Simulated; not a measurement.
# Structure: CrI₃ monolayer

CrI₃ monolayer; a = 6.836 Å in the plane. This is the relaxed structure, by PBE with D3(BJ) dispersion.

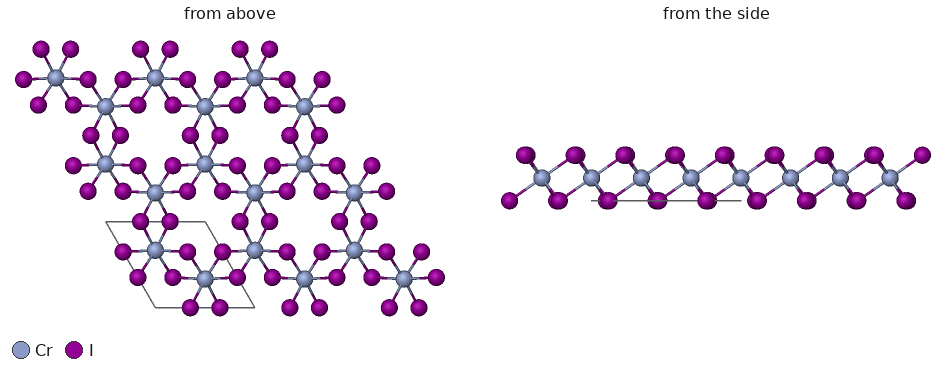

From bottom to top the planes hold I, Cr, I, and the layer measures 3.13 Å from the lowest to the highest nuclei. Around each Cr lie six I, at the corners of an octahedron, 2.71 Å away. Seen from above, the upper and lower neighbours of Cr show at different places, turned by about 60°, which tells the octahedron from a prism.

The run (cell relaxation, PBE-D3(BJ), spin-polarised, CrI3, 8 atoms, k-mesh 6×6×1, cutoff 420 eV) took 3 min on 4 threads of Intel Xeon Platinum 8259CL at 2.50GHz (Skylake/Cascade Lake), shared host.
